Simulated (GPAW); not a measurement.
# SiPNH4O (SMILES N1[SiH2]OP1), run twice

Wanted: energy and one-electron properties of SiPNH4O, PBE/dzp (scalar-relativistic datasets).

Program for the calculation: GPAW 26.7.0.

1 further run of the same task is left out (set aside as unsound or not needed).

### Step 1. Starting point

SiPNH4O: 8 atoms, total charge 0, spin state singlet. SMILES: `N1[SiH2]OP1`. The coordinates come from a GFN2-xTB relaxation.

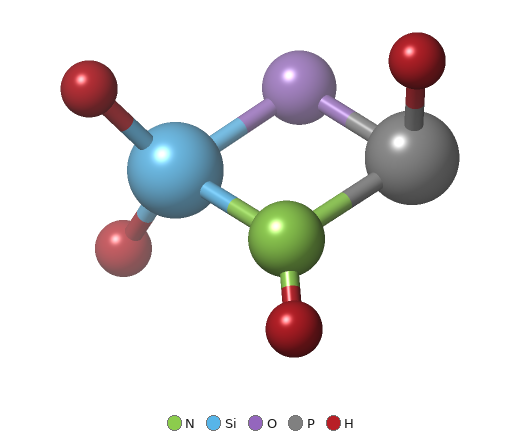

The structure, seen from a chosen angle (nitrogen green, silicon blue, oxygen purple, phosphorus grey, hydrogen red).

### Step 2. First attempt

File H4NOPSi.xyz:

```xyz
8

N     -0.819820     0.167390    -0.558430
Si     0.658710     0.726650     0.200150
O      0.960180    -0.897410     0.470450
P     -0.378770    -1.503260    -0.343430
H     -1.293230     0.504890    -1.379600
H      0.349790     1.416580     1.442450
H      1.700040     1.272840    -0.651780
H     -1.176900    -1.687680     0.820200
```

File calc.py:

```python
import numpy as np
from ase.io import read
from ase.units import Debye
from gpaw import GPAW

# Structure
atoms = read('H4NOPSi.xyz')
atoms.center(vacuum=4.5)
atoms.set_initial_magnetic_moments([1 / len(atoms)] * len(atoms))

# Calculator
gpaw_calc = GPAW(mode='lcao',
                 basis='dzp',
                 h=0.2,
                 xc='PBE',
                 occupations={'name': 'fermi-dirac', 'width': 0.0, 'fixmagmom': True},
                 maxiter=69,
                 txt='-')
atoms.calc = gpaw_calc

energy = atoms.get_potential_energy()
print(f'Energy                  {energy:.5f} eV')
forces = atoms.get_forces()
print('Forces (eV/Ang)')
for symbol, f in zip(atoms.symbols, forces):
    print(f'{symbol:2} {f[0]:9.4f} {f[1]:9.4f} {f[2]:9.4f}')
dipole = atoms.get_dipole_moment() / Debye
print(f'Dipole = {np.linalg.norm(dipole):.3f} D')
```

Run with:

```sh
$ python3 -u calc.py | tee calc.out
```

The log of the run:

```text
[...]
Number of symmetries: 1
[...]
  Number of IBZ points: 1
[...]
basis functions: 72
Spin-components: 2 (collinear spins)
Bands:           19
[...]
  Valence electrons: 24.0
[...]
  Grid points: [60 60 60]
  Charge: 0.0  # |e|
[...]
    cutoffs:
[...]
occupation numbers:
  Fixed magnetic moment: 1.000
[...]
xc functional:
  name: PBE with 2 nearest neighbor stencil
[...]
|iter     |     time |      energy | eigst |  dens |  magmom |
[...]
|iter:   1| 00:00:10 |  -38.700949 |      c|       |  +0.9993|
[...]
|iter:  12| 00:00:28 |  -36.109429c|      c| -4.67c|  +1.0000|
Converged in 12 steps
[...]
Energy contributions relative to reference atoms: (reference = -20761.792363)
Energy contributions:
  Kinetic:          44.546277
  Coulomb:         -41.186876
  Zero:              0.585340
  External:          0.000000
  Xc:              -40.054170
  Entropy:           0.000000
  Spinorbit:         0.000000
  ----------------------------
  Free energy:     -36.109429
  Extrapolated:    -36.109429
dipole moment: (-0.262926, 0.192980, -0.220512)  # |e|*Ang
Total magnetic moment: (0.000000, 0.000000, 0.999997)
Local magnetic moments
|        x |        y |         z |
|----------|----------|-----------|
| 0.000000 | 0.000000 |  0.066027 |  # N    0
| 0.000000 | 0.000000 |  0.059532 |  # Si   1
| 0.000000 | 0.000000 |  0.047155 |  # O    2
| 0.000000 | 0.000000 |  0.157474 |  # P    3
| 0.000000 | 0.000000 | -0.000185 |  # H    4
| 0.000000 | 0.000000 |  0.006448 |  # H    5
| 0.000000 | 0.000000 |  0.001069 |  # H    6
| 0.000000 | 0.000000 |  0.030297 |  # H    7
Fermi levels: -1.951, -5.168
Eigenvalues  # (at kpt = [0.000, 0.000, 0.000])
| band index |      eig [eV] | occ [0-1] |      eig [eV] | occ [0-1] |
|------------|---------------|-----------|---------------|-----------|
|          0 |       -25.341 |     1.000 |       -25.219 |     1.000 |
|        ... |               |           |               |           |
|          4 |       -11.390 |     1.000 |       -11.148 |     1.000 |
|          5 |       -10.802 |     1.000 |       -10.610 |     1.000 |
|          6 |       -10.488 |     1.000 |       -10.282 |     1.000 |
|          7 |        -8.758 |     1.000 |        -8.604 |     1.000 |
|          8 |        -8.280 |     1.000 |        -8.160 |     1.000 |
|          9 |        -7.832 |     1.000 |        -7.617 |     1.000 |
|         10 |        -6.946 |     1.000 |        -6.668 |     1.000 |
|         11 |        -5.675 |     1.000 |        -5.168 |     0.500 |
|         12 |        -1.951 |     0.500 |        -1.325 |     0.000 |
|         13 |        -0.122 |     0.000 |         0.117 |     0.000 |
[...]
Gap: 3.218 eV
Transition (v -> c):
[...]
Forces (eV/Ang)
N    -0.3531    0.3006   -0.0226
Si   -0.1671    0.7145   -0.1805
O     1.6297   -1.2268    0.8381
P    -0.7114   -0.7478   -0.5959
H    -0.6084    0.3496   -0.9137
H     0.0578    0.6468    0.7184
H     0.6464    0.6576   -0.4088
H    -0.5653   -0.6619    0.5004
Dipole = 1.891 D
```

It took 30 s on 1 thread of Intel Xeon Platinum 8488C (Sapphire Rapids), shared host; peak memory 0.81 GiB.

### Step 3. Diagnosis

The run finished; that doesn't make the result usable.

What is wrong: the spin state typed doesn't suit the molecule. Among its listed settings the sound run differs in this, and the input shows the rest: reference RKS in place of UKS; multiplicity 1 in place of 2.

### Step 4. The mended input

File molecule.xyz:

```xyz
8

N     -0.819820     0.167390    -0.558430
Si     0.658710     0.726650     0.200150
O      0.960180    -0.897410     0.470450
P     -0.378770    -1.503260    -0.343430
H     -1.293230     0.504890    -1.379600
H      0.349790     1.416580     1.442450
H      1.700040     1.272840    -0.651780
H     -1.176900    -1.687680     0.820200
```

File molecule_sp.py:

```python
import numpy as np
from ase.io import read
from ase.units import Debye
from gpaw import GPAW

system = read('molecule.xyz')
system.center(vacuum=4.5)

calc = GPAW(mode='lcao', basis='dzp', h=0.2, xc='PBE', maxiter=100, txt='-')
system.calc = calc

energy = system.get_potential_energy()
print(f'Energy: {energy:.5f} eV')
forces = system.get_forces()
print('Forces (eV/Ang)')
for symbol, f in zip(system.symbols, forces):
    print(f'{symbol:2} {f[0]:9.4f} {f[1]:9.4f} {f[2]:9.4f}')
dipole = system.get_dipole_moment() / Debye
print(f'Dipole: {np.linalg.norm(dipole):.3f} D')
homo, lumo = calc.get_homo_lumo()
print(f'HOMO = {homo:.3f} eV')
print(f'LUMO                    {lumo:.3f} eV')
print(f'Gap = {lumo - homo:.3f} eV')
```

Run with:

```sh
$ OMP_NUM_THREADS=1 python molecule_sp.py
```

The log of the run:

```text
[...]
Number of symmetries: 1
[...]
  Number of IBZ points: 1
[...]
basis functions: 72
Spin-components: 1 (collinear spins)
Bands:           19
[...]
  Valence electrons: 24.0
[...]
  Grid points: [60 60 60]
  Charge: 0.0  # |e|
[...]
    cutoffs:
[...]
occupation numbers:
  # Zero width
[...]
xc functional:
  name: PBE with 2 nearest neighbor stencil
[...]
|iter     |     time |      energy | eigst |  dens |
[...]
|iter:   1| 00:00:06 |  -40.885812 |      c|       |
[...]
|iter:  10| 00:00:13 |  -37.773096c|      c| -4.68c|
Converged in 10 steps
[...]
Energy contributions relative to reference atoms: (reference = -20761.792363)
Energy contributions:
  Kinetic:          42.768711
  Coulomb:         -40.246525
  Zero:              0.598057
  External:          0.000000
  Xc:              -40.893340
  Entropy:           0.000000
  Spinorbit:         0.000000
  ----------------------------
  Free energy:     -37.773096
  Extrapolated:    -37.773096
dipole moment: (-0.132832, 0.333145, -0.184068)  # |e|*Ang
Fermi level: -3.332
Eigenvalues  # (at kpt = [0.000, 0.000, 0.000])
| band index |      eig [eV] | occ [0-2] |
|------------|---------------|-----------|
|          0 |       -25.162 |     2.000 |
|        ... |               |           |
|          4 |       -11.146 |     2.000 |
|          5 |       -10.629 |     2.000 |
|          6 |       -10.249 |     2.000 |
|          7 |        -8.621 |     2.000 |
|          8 |        -8.056 |     2.000 |
|          9 |        -7.625 |     2.000 |
|         10 |        -6.504 |     2.000 |
|         11 |        -5.045 |     2.000 |
|         12 |        -1.620 |     0.000 |
|         13 |         0.186 |     0.000 |
[...]
Gap: 3.425 eV
Transition (v -> c):
[...]
Forces (eV/Ang)
N    -0.2831    0.7066    0.0988
Si   -1.0637   -0.6541   -0.3365
O     1.6842   -1.0561    0.8399
P    -0.2865   -0.3850   -0.7685
H    -0.4655    0.2996   -0.9499
H     0.1842    0.8006    0.7546
H     0.6793    0.7830   -0.4163
H    -0.5151   -0.4601    0.7100
Dipole: 1.936 D
HOMO = -5.045 eV
LUMO                    -1.620 eV
Gap = 3.425 eV
```

Wall time 14 s (1 thread of Intel Xeon Platinum 8488C (Sapphire Rapids), shared host); peak memory 0.56 GiB.

### Step 5. Results

Level: PBE/dzp (scalar-relativistic datasets).

| quantity | value |
| --- | --- |
| energy as printed (from the program's reference atoms) | -37.7731 eV |
| dipole moment | 1.94 D |
| HOMO energy | -5.04 eV |
| LUMO energy | -1.62 eV |
| HOMO–LUMO gap | 3.42 eV |
